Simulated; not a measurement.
**Slab bands of 1T-BiTeBr, 4 layers**

Wanted: the bands of 1T-BiTeBr, 4 layers, and its levels against the vacuum.

Calculated with an electronic-structure code; plane-wave DFT, PBE-D3(BJ), built-in PAW, in the first sound run; inputs show where later runs differ.

## 1. Starting point

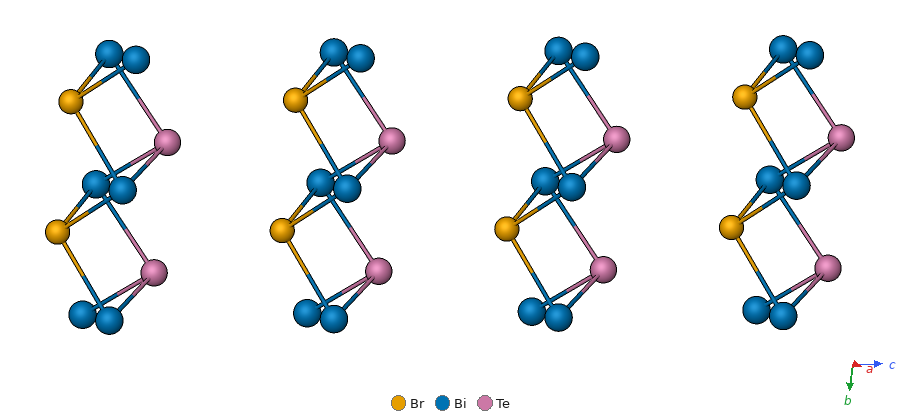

The starting structure, seen from the side, with the c axis across the page (bromine orange, bismuth blue, tellurium pink). 1×2×1 cells are drawn. Some periodic images of atoms are drawn too.

The cell holds 12 atoms: 4 Br, 4 Bi and 4 Te. Cell: a = 4.296 Å, b = 4.296 Å, c = 75.393 Å, α = 90.0°, β = 90.0°, γ = 120.0°. Vacuum lies along c.

## 2. Relaxation

The starting cell is a guess, so the in-plane lattice and the atoms are relaxed first, with the slab cut off from its images along the normal.

Contents of input.yaml:

```yaml
crystal:
  lattice:
    - [4.2965, 0.0, 0.0]
    - [-2.14825, 3.7208781474, 0.0]
    - [0.0, 0.0, 75.3932924009]
  atoms:
    - { symbol: Br, position: [0.6666666667, 0.3333333333, 0.3528165325] }
    - { symbol: Bi, position: [0.0, 0.0, 0.3722363734] }
    - { symbol: Te, position: [0.3333333333, 0.6666666667, 0.3940778039] }
    - { symbol: Br, position: [0.6666666667, 0.3333333333, 0.437185087] }
    - { symbol: Bi, position: [0.0, 0.0, 0.4566049279] }
    - { symbol: Te, position: [0.3333333333, 0.6666666667, 0.4784463584] }
    - { symbol: Br, position: [0.6666666667, 0.3333333333, 0.5215536416] }
    - { symbol: Bi, position: [0.0, 0.0, 0.5409734824] }
    - { symbol: Te, position: [0.3333333333, 0.6666666667, 0.562814913] }
    - { symbol: Br, position: [0.6666666667, 0.3333333333, 0.6059221961] }
    - { symbol: Bi, position: [0.0, 0.0, 0.625342037] }
    - { symbol: Te, position: [0.3333333333, 0.6666666667, 0.6471834675] }
  periodic: [true, true, false]
kpoints:
  mp_grid: { grid: [12, 12, 1] }
hamiltonian:
  xc: pbe
  dispersion: d3bj
scf:
  occupations: { method: fermi_dirac, width: 0.1 }
  convergence: { dr2_threshold: 1.0e-09 }
relax:
  f_tol: 0.01
  max_steps: 60
  cell: {}
output:
  write_potential: true
  write_density: true
  volumetric_format: npy
```

On the command line:

```bash
> dft run input.yaml --threads 4 --pin off --max-ram 12288MiB --backend cpu --events-out ev --progress --plain --runs-dir out
```

Numbers of over 12 decimals in the logs are rounded to 6 here.

The log of the run:

```text
Warning: relax.cell: scf.convergence.dr2_threshold = 1e-9 eV is looser than the 1.15784508828e-10 eV advised for a relaxation that steers and ends on the stress (1e-10 eV for each atom of the cell: 12, times the square of relax.cell.stress_2d_tol = 0.05 N/m over 32.2 Å (the atoms' height at the walk's start and 5 Å past either face), 1.553e-2 GPa, over a crystal's default 0.05). What an SCF threshold leaves in a stress goes as its square root, and in the free energy as the threshold itself, and one threshold admits the most on a small cell: [figures from the program's tests cut] Set scf.convergence.dr2_threshold to 1.15784508828e-10 eV or tighter. [rest of the remark cut]
Engine: dft, aarch64-unknown-linux-gnu
Pseudopotentials: kind: paw
Pseudopotential: Br, paw, valence charge 7, recommended cutoff 420 eV (normal), Br.paw
Pseudopotential: Bi, paw, valence charge 15, recommended cutoff 420 eV (normal), Bi.paw
Pseudopotential: Te, paw, valence charge 16, recommended cutoff 420 eV (normal), Te.paw
Functional definition: PBE
  parameter kappa = 0.804
  parameter beta = 0.066725
  exchange = pbe_x(kappa = kappa, mu = beta*pi^2/3)
  correlation = pbe_c(beta = beta)
Crystal: 12 atoms, lattice volume = 1205.294 Å³
Basis set: ecut = 420 eV, 23489 PW (Γ), exchange–correlation on 60×60×1024 points (8 copies of the dense FFT grid, shifted against one another)
Bands: 92, of which v1, the nominal top of the filled ones, is band 76 counted from 1 (75 counted from 0)
Symmetry: 6 space group operations
Space group: P3m1 (ITA 156), of the structure as read, at distance tolerance 1.1e-4 Å
k-points: 19 of 144 (time reversal used)
Non-local potential: Br, projectors of the file, l = 0: 2, l = 1: 2, l = 2: 2
Non-local potential: Bi, projectors of the file, l = 0: 2, l = 1: 2, l = 2: 2, l = 3: 2
Non-local potential: Te, projectors of the file, l = 0: 2, l = 1: 2, l = 2: 2, l = 3: 2
PAW form: soft (Blöchl's): semilocal exchange-correlation on the pseudo side does not see the compensation charge
PAW one-centre angular grid: Br, 110 points (default); XC on 64 Gauss nodes
PAW one-centre angular grid: Bi, 590 points (default); XC on 64 Gauss nodes
PAW one-centre angular grid: Te, 590 points (default); XC on 64 Gauss nodes
Initial density: superposition of atomic densities (neutral atoms: chi_scale 0, normalization atom), corrected by the library's trained network
Initial wavefunctions: pseudopotential atomic-orbital guess
Functional: x = pbe(κ = 0.804, μ = 0.219515), c = pbe(β = 0.066725)
SCF iter   1: F=—  HF=-88647.182232 eV  |F-HF|=—  |Δ(HF+E_count)|=         —  Δρ=1.01e-3  dr2=2.60e-1  ethr=1.77e-3  ⟨swp⟩=18.2  Hψ=12013  notcnv=0  defer=1
preconditioner: auto → LDOS  [insulator: Δε(μ)=0.341 eV  Ē_g=8.302 eV  σ=0.100 eV  W_gap=0.61  n_scr=184 (ndim 8)  ℏωp=8.6 eV  f_vac=0.660  D(μ)=0.20/eV (n_scr^D=4)  ε∞_Penn≈2.1  β→1.0]
SCF iter   2: F=—  HF=-88647.346852 eV  |F-HF|=—  |Δ(HF+E_count)|=   1.65e-1  Δρ=3.19e-3  dr2=1.68e0  ethr=1.71e-4  ⟨swp⟩=3.6  Hψ=4225  notcnv=0  defer=65
preconditioner: auto → Resta (q_TF=auto, 1.932 Å⁻¹)  ε∞=1.9  [insulator: Δε(μ)=1.076 eV  Ē_g=9.354 eV  σ=0.100 eV  W_gap=0.97  n_scr=184 (ndim 8)  ℏωp=9.1 eV  f_vac=0.660  D(μ)=0.01/eV (n_scr^D=0)  ε∞_Penn≈1.9  vacuum switching on, ρ_ref=6.3e-3 e/Å³  β→0.5]
SCF iter   3: F=—  HF=-88647.182174 eV  |F-HF|=—  |Δ(HF+E_count)|=   1.65e-1  Δρ=9.93e-4  dr2=1.68e-1  ethr=1.71e-4  ⟨swp⟩=3.7  Hψ=4103  notcnv=0  defer=61
SCF iter   4: F=—  HF=-88647.167491 eV  |F-HF|=—  |Δ(HF+E_count)|=   1.47e-2  Δρ=3.46e-4  dr2=6.90e-3  ethr=1.11e-4  ⟨swp⟩=2.4  Hψ=2825  notcnv=0  defer=52
SCF iter   5: F=—  HF=-88647.166789 eV  |F-HF|=—  |Δ(HF+E_count)|=   7.02e-4  Δρ=1.72e-4  dr2=5.92e-4  ethr=4.54e-6  ⟨swp⟩=2.7  Hψ=2745  notcnv=0  defer=52
SCF iter   6: F=—  HF=-88647.167119 eV  |F-HF|=—  |Δ(HF+E_count)|=   3.30e-4  Δρ=5.65e-5  dr2=2.50e-4  ethr=3.89e-7  ⟨swp⟩=2.9  Hψ=3019  notcnv=0  defer=51
SCF iter   7: F=—  HF=-88647.167134 eV  |F-HF|=—  |Δ(HF+E_count)|=   1.50e-5  Δρ=3.46e-5  dr2=8.17e-5  ethr=1.65e-7  ⟨swp⟩=2.0  Hψ=2110  notcnv=0  defer=46
SCF iter   8: F=—  HF=-88647.167141 eV  |F-HF|=—  |Δ(HF+E_count)|=   6.44e-6  Δρ=1.65e-5  dr2=6.45e-6  ethr=5.38e-8  ⟨swp⟩=2.1  Hψ=1988  notcnv=0  defer=46
SCF iter   9: F=—  HF=-88647.166799 eV  |F-HF|=—  |Δ(HF+E_count)|=   3.42e-4  Δρ=4.66e-6  dr2=8.93e-7  ethr=4.24e-9  ⟨swp⟩=2.8  Hψ=3291  notcnv=0  defer=48
SCF iter  10: F=—  HF=-88647.166799 eV  |F-HF|=—  |Δ(HF+E_count)|=   1.82e-7  Δρ=2.91e-6  dr2=1.07e-6  ethr=5.88e-10  ⟨swp⟩=2.8  Hψ=3176  notcnv=0  defer=48
SCF iter  11: F=—  HF=-88647.166799 eV  |F-HF|=—  |Δ(HF+E_count)|=   5.09e-8  Δρ=1.12e-6  dr2=6.65e-8  ethr=5.88e-10  ⟨swp⟩=2.3  Hψ=2010  notcnv=0  defer=48
SCF iter  12: F=—  HF=-88647.166799 eV  |F-HF|=—  |Δ(HF+E_count)|=   1.87e-8  Δρ=5.11e-7  dr2=1.22e-8  ethr=4.38e-11  ⟨swp⟩=3.0  Hψ=2617  notcnv=0  defer=48
SCF iter  13: F=—  HF=-88647.166799 eV  |F-HF|=—  |Δ(HF+E_count)|=   9.33e-9  Δρ=2.77e-7  dr2=4.92e-9  ethr=8.05e-12  ⟨swp⟩=2.7  Hψ=2636  notcnv=0  defer=48
SCF iter  14: F=-88647.166799 eV  HF=-88647.166799 eV  |F-HF|=1.46e-11  |Δ(HF+E_count)|=   3.09e-9  Δρ=1.46e-7  dr2=7.68e-10  ethr=1.00e-12  ⟨swp⟩=9.6  Hψ=13244  notcnv=0
SCF 1 converged in 14 iterations: F = -88647.166799 eV  dr2 = 7.68e-10
  greatest PAW one-centre occupation: 0.998 electrons in one spin orbital (limit 2), on the Te atom at site 5 (counted from 0), in its partial waves of l = 2
relax step   1: F+E_penalty+E_count = -88647.16679903 eV  Δ(F+E_penalty+E_count) = +0.000e0 eV  max|allowed force component| = 1.628e0 eV/Å  Δτ_max = 0.0000 Å  P = +12.780 N/m  Ω = 1205.294 Å³  fix = [c, alpha, beta]  reactions: c +0.000 N/m  (14 SCF iters, accepted)
Crystal: 12 atoms, lattice volume = 1229.344 Å³
Basis set: ecut = 420 eV, 24197 PW (Γ), exchange–correlation on 60×60×1024 points (8 copies of the dense FFT grid, shifted against one another)
Initial density: handed on by an earlier stage of this run
Initial wavefunctions: those handed on with the density
iter 1 solved again at ethr=5.79e-4 eV; its pass at ethr=3.10e-3 eV (dr2=8.80e-1 eV) is discarded
SCF iter   1: F=—  HF=-88648.489863 eV  |F-HF|=—  |Δ(HF+E_count)|=         —  Δρ=2.78e-3  dr2=8.96e-1  ethr=5.79e-4  ⟨swp⟩=2.0  Hψ=10035  notcnv=0
preconditioner: auto → Resta (q_TF=auto, 1.926 Å⁻¹)  ε∞=2.0  [insulator: Δε(μ)=1.133 eV  Ē_g=8.935 eV  σ=0.100 eV  W_gap=0.98  n_scr=184 (ndim 8)  ℏωp=9.0 eV  f_vac=0.656  D(μ)=0.01/eV (n_scr^D=0)  ε∞_Penn≈2.0  vacuum switching on, ρ_ref=5.8e-3 e/Å³]
[...]
relax step   4: F+E_penalty+E_count = -88648.48192135 eV  Δ(F+E_penalty+E_count) = -8.929e-3 eV  max|allowed force component| = 1.878e-2 eV/Å  Δτ_max = 0.0851 Å  P = -0.186 N/m  Ω = 1205.090 Å³  energy of the carried Pulay correction = +1.042e-5 eV  fix = [c, alpha, beta]  reactions: c -0.000 N/m  (13 SCF iters, accepted)
[...]
relax step   5: F+E_penalty+E_count = -88648.48554583 eV  Δ(F+E_penalty+E_count) = -3.624e-3 eV  max|allowed force component| = 1.626e-2 eV/Å  Δτ_max = 0.1028 Å  P = +0.018 N/m  Ω = 1196.469 Å³  energy of the carried Pulay correction = +4.530e-4 eV  fix = [c, alpha, beta]  reactions: c +0.000 N/m  (13 SCF iters, accepted)
[...]
relax step   6: F+E_penalty+E_count = -88648.48579296 eV  Δ(F+E_penalty+E_count) = -2.471e-4 eV  max|allowed force component| = 9.005e-3 eV/Å  Δτ_max = 0.0195 Å  P = +0.008 N/m  Ω = 1196.567 Å³  energy of the carried Pulay correction = +4.480e-4 eV  fix = [c, alpha, beta]  reactions: c +0.000 N/m  (11 SCF iters, accepted)
Initial wavefunctions: pseudopotential atomic-orbital guess (no wavefunctions were taken with the density)
iter 1 solved again at ethr=2.61e-6 eV; its pass at ethr=3.10e-3 eV (dr2=3.96e-3 eV) is discarded
SCF iter   1: F=—  HF=-88648.485688 eV  |F-HF|=—  |Δ(HF+E_count)|=         —  Δρ=4.72e-6  dr2=8.99e-8  ethr=2.61e-6  ⟨swp⟩=5.2  Hψ=17600  notcnv=0
eigensolver tolerance schedule: the retry pair's looser diagonalisation over-reported the residual by 44048.63 of it (diagonalisation noise at an unbounded share of the residual, at the tolerance the schedule requests for it); recorded, not acted on — ethr = c·dr2/N_el stays at c = 1.0e-1
preconditioner: auto → LDOS  [insulator: Δε(μ)=0.289 eV  Ē_g=8.172 eV  σ=0.100 eV  W_gap=0.60  n_scr=184 (ndim 8)  ℏωp=8.8 eV  f_vac=0.647  D(μ)=0.43/eV (n_scr^D=6)  ε∞_Penn≈2.2  β→1.0]
SCF iter   2: F=—  HF=-88648.485363 eV  |F-HF|=—  |Δ(HF+E_count)|=   3.25e-4  Δρ=3.28e-6  dr2=3.97e-7  ethr=5.91e-11  ⟨swp⟩=6.9  Hψ=7767  notcnv=0
SCF iter   3: F=—  HF=-88648.485363 eV  |F-HF|=—  |Δ(HF+E_count)|=   5.22e-8  Δρ=1.94e-6  dr2=4.47e-7  ethr=5.91e-11  ⟨swp⟩=2.9  Hψ=3336  notcnv=0
SCF iter   4: F=—  HF=-88648.485363 eV  |F-HF|=—  |Δ(HF+E_count)|=   2.81e-8  Δρ=1.17e-6  dr2=1.79e-7  ethr=5.91e-11  ⟨swp⟩=3.1  Hψ=3521  notcnv=0
SCF iter   5: F=—  HF=-88648.485363 eV  |F-HF|=—  |Δ(HF+E_count)|=   1.07e-8  Δρ=6.45e-7  dr2=4.74e-8  ethr=5.91e-11  ⟨swp⟩=2.1  Hψ=1979  notcnv=0
SCF iter   6: F=—  HF=-88648.485363 eV  |F-HF|=—  |Δ(HF+E_count)|=   2.37e-9  Δρ=3.89e-7  dr2=1.11e-8  ethr=3.12e-11  ⟨swp⟩=2.0  Hψ=2090  notcnv=0
SCF iter   7: F=—  HF=-88648.485363 eV  |F-HF|=—  |Δ(HF+E_count)|=   1.89e-9  Δρ=1.89e-7  dr2=1.63e-9  ethr=7.28e-12  ⟨swp⟩=2.3  Hψ=2351  notcnv=0
SCF iter   8: F=-88648.485363 eV  HF=-88648.485363 eV  |F-HF|=2.33e-9  |Δ(HF+E_count)|=  8.73e-11  Δρ=9.04e-8  dr2=2.47e-10  ethr=1.00e-12  ⟨swp⟩=19.5  Hψ=13400  notcnv=0
SCF 7 converged in 8 iterations: F = -88648.485363 eV  dr2 = 2.47e-10
relax step   7: F+E_penalty+E_count = -88648.48536286 eV  Δ(F+E_penalty+E_count) = +4.301e-4 eV  max|allowed force component| = 9.018e-3 eV/Å  Δτ_max = 0.0000 Å  P = +0.006 N/m  Ω = 1196.567 Å³  fix = [c, alpha, beta]  reactions: c +0.000 N/m  stress off target by 5.87e-3 N/m on what of the cell is left free  SCF on the basis re-selected at this cell (its energy is not comparable with the rows above)  (8 SCF iters)
basis re-selected at this cell: Δ(F+E_penalty+E_count) = +4.301e-4 eV, ΔP = -0.002 N/m vs the last step (what re-selecting the basis moved, of the pressure what is left beyond the Pulay correction that the steps carried, after the strain that the cell walked since its last selection, with what the two solves' SCF thresholds leave and, on support functions, any second-order correction that the steps lacked; it is no m [...]
WARN: The output density's exchange-correlation potential varies sharply where the density is thin. Do not read a vacuum level from v_tot or v_xc, or from such a field of the output density. On a cell that repeats whose density bears no net charge and no dipole along the vacuum's axis use v_es (v_loc + v_h of the components); under efield.dipole_correction with no amplitude use v_es + v_field, which holds any externa [...]
SCF converged after 8 iterations
Free energy (F): -88648.485363 eV
Harris-Foulkes:  -88648.485363 eV  (|F-HF|=2.33e-9)
Internal energy: -88648.466269 eV  (E = F + TS)
E sigma→0 (E₀):  -88648.475816 eV
Entropy (-TS):   -0.019094 eV (-1.591 meV/atom)
Fermi energy:    -5.039539 eV
--- Per-component energies (eV) ---
  E_band       = -3602.903147
  E_kinetic    = 2456.928377
  E_local      = -1366084.545674  (includes V_loc(G=0)·N_el)
  E_nonlocal   = 1286.942952
  E_hartree    = 681426.766836
  E_xc         = -2160.251594
  E_vxc        = -1406.631069  (∫ρ·V_xc dr)
  E_paw        = -70286.576722  (= ΣΔE_a)
  E_vpaw       = -2709.121549  (= ΣTr[D̂ρ^β])
  E_aug_tail   = -0.002498  (compensation charges beyond the density's cutoff)
  E_ewald      = 664716.171611
  E_disp       = -3.899556  (pairwise vdW)
  E_smearing   = -0.019094  (= −TS)
  E_closure    = 0.000000  (closes the sum)
  Σ components = -88648.485363   (vs F -88648.485363, Δ=0.00e0)
--- Forces (eV/Å), atoms counted from 1 ---
  atom   1  Br     0.00000000     0.00000000     0.00401231
  atom   2  Bi     0.00000000    -0.00000000    -0.00667777
  atom   3  Te     0.00000000    -0.00000000     0.00100375
  atom   4  Br    -0.00000000     0.00000000     0.00524461
  atom   5  Bi     0.00000000    -0.00000000    -0.00901724
  atom   6  Te     0.00000000    -0.00000000     0.00263824
  atom   7  Br     0.00000000     0.00000000     0.00609423
  atom   8  Bi    -0.00000000    -0.00000000    -0.00851463
  atom   9  Te     0.00000000    -0.00000000     0.00347609
  atom  10  Br     0.00000000     0.00000000     0.00619981
  atom  11  Bi     0.00000000    -0.00000000    -0.00663987
  atom  12  Te     0.00000000    -0.00000000     0.00218507
  max |Σ_I F_I| component: 4.60e-6 eV/Å
--- 2D stress c σ (N/m, compression-positive) ---
        0.005868       0.000000      -0.000000
        0.000000       0.005868      -0.000000
       -0.000000      -0.000000       0.000000
  P = ½ c Tr σ = 0.0059 N/m
--- Band table (eV; the first three rows and the last of 19) ---
  k-point 0: bands = [... 72 lower, -6.0303, -5.5511, -5.5511, -5.4369, -5.1351, -4.5710, -4.2882, -4.2882, ... 12 higher]
  k-point 1: bands = [... 72 lower, -6.0128, -5.7322, -5.6072, -5.3149, -4.8460, -4.3535, -4.2216, -4.1763, ... 12 higher]
  k-point 2: bands = [... 72 lower, -6.1828, -5.8821, -5.7359, -5.3425, -4.6851, -4.0900, -3.9207, -3.8165, ... 12 higher]
  k-point 18: bands = [... 72 lower, -6.5336, -6.3988, -6.2071, -5.7522, -4.0920, -3.3671, -3.1973, -2.9211, ... 12 higher]
  the weakly bound empty levels are not read free of the cell's end (no_gap_told)
--- Relaxed structure (6 steps of the walk, 6 accepted, 1 SCFs on fresh bases) ---
  F+E_penalty+E_count = -88648.48536286 eV   max|allowed force component| = 9.018e-3 eV/Å   (the final SCF, on the basis selected at the relaxed cell)
  cell:  # Å, volume = 1196.5667 Å³
    - [4.280917, -1.1533903067549602e-18, 0]
    - [-2.140458, 3.707383, 0]
    - [0, 0, 75.3932924009]
  atoms:
    - { symbol: Br, position: [0.666667, 0.333333, 0.345578] }
    - { symbol: Bi, position: [2.9574971317891545e-18, 0, 0.369959] }
    - { symbol: Te, position: [0.333333, 0.666667, 0.393336] }
    - { symbol: Br, position: [0.666667, 0.333333, 0.432278] }
    - { symbol: Bi, position: [-1.5624215081013727e-19, 0, 0.456725] }
    - { symbol: Te, position: [0.333333, 0.666667, 0.480016] }
    - { symbol: Br, position: [0.666667, 0.333333, 0.518807] }
    - { symbol: Bi, position: [-2.9514829512418412e-18, 0, 0.543246] }
    - { symbol: Te, position: [0.333333, 0.666667, 0.566536] }
    - { symbol: Br, position: [0.666667, 0.333333, 0.605552] }
    - { symbol: Bi, position: [-5.928787589651992e-18, 0, 0.629907] }
    - { symbol: Te, position: [0.333333, 0.666667, 0.653217] }
```

The job ended after 13 min (4 threads of Arm Neoverse V1, shared host; peak memory 3.4 GiB; 50 min of CPU time).

Step by step:

```
step  energy less that of the first step (eV)  largest force component (eV/Å)  volume (Å³)
   1                                   0.0000                          1.6278      1205.29
   2                                  -1.2260                          0.3499      1229.34
   3                                  -1.3062                          0.1359      1210.50
   4                                  -1.3151                          0.0188      1205.09
   5                                  -1.3187                          0.0163      1196.47
   6                                  -1.3190                          0.0090      1196.57
  7*                                  -1.3186                          0.0090      1196.57
```

Relaxation steps marked * repeat the geometry before them on a plane-wave basis chosen anew for their cell, so energy and pressure can jump there.

The run keeps the 6 symmetry operations that it works with, so distortions that break them were not tested.

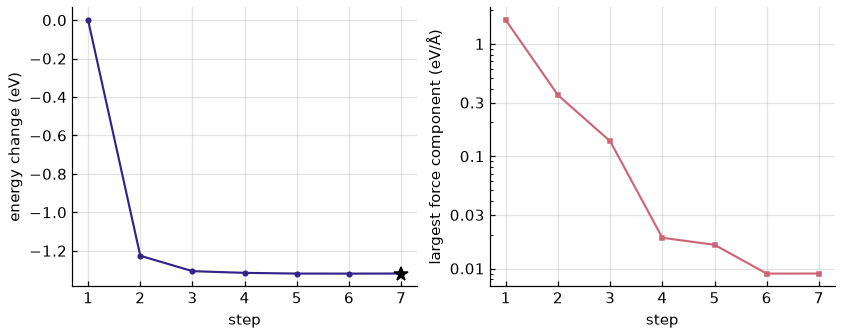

Energy and largest force along the relaxation. Stars mark steps on a basis chosen anew.

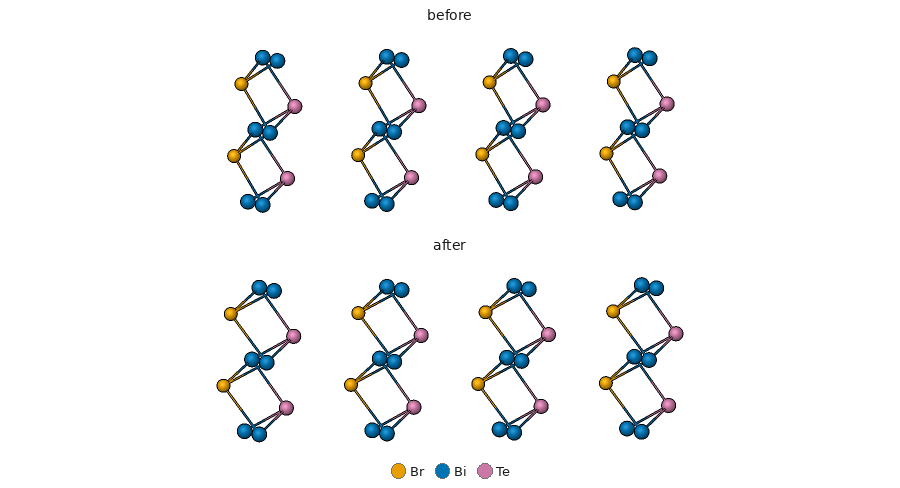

Before and after, at one scale.

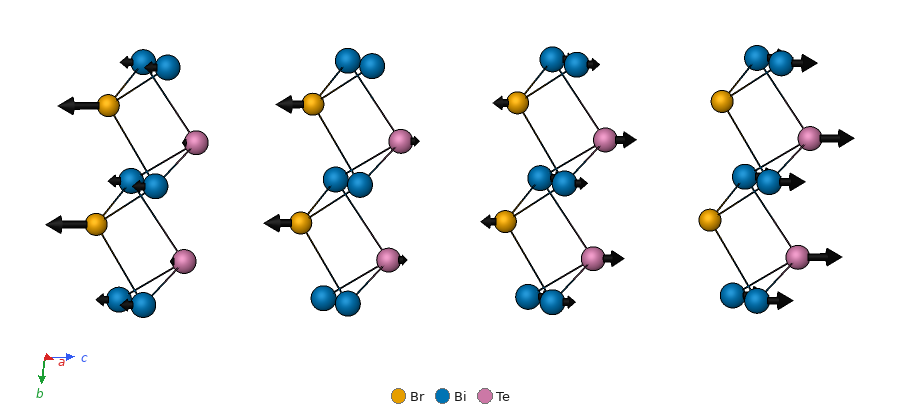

Displacements in the relaxation, exaggerated, measured against the changing cell; the longest in the cell stands for 0.55 Å. 1×2×1 cells are drawn. Some periodic images of atoms are drawn too.

```
cell as run  before  after  change
      a (Å)   4.296  4.281  -0.4 %
      b (Å)   4.296  4.281  -0.4 %
```

The atoms that moved most (Å, along periodic axes as changes of fractional coordinates times the final cell, across vacuum about the mean position):

```
atom     dx     dy      dz  length
 Br1  0.000  0.000  -0.546   0.546
Te12  0.000  0.000   0.455   0.455
 Br4  0.000  0.000  -0.370   0.370
Bi11  0.000  0.000   0.344   0.344
 Te9  0.000  0.000   0.281   0.281
 Br7  0.000  0.000  -0.207   0.207
 Bi2  0.000  0.000  -0.172   0.172
 Bi8  0.000  0.000   0.171   0.171
```

Numbers from this step:

* energy at zero smearing: -88648.4758 eV

The lattice constant a goes from 4.296 to 4.281 Å.

[end of part 1 of 3]

[Logs are printed without paths, hosts, clocks, repeated set-up lines and the standing remarks that a program may print on its own settings, such as how far it seeks lower states.]

[Hosts, paths, dates, database ids (printed as entryN), source tags and the programs' standing remarks are cut or masked in the printed files.]

[Maps of the electrostatic potential energy from the program leave out the sawtooth potential of an applied field or a dipole correction, so their vacuum need not be flat; planar profiles and work functions include it.]
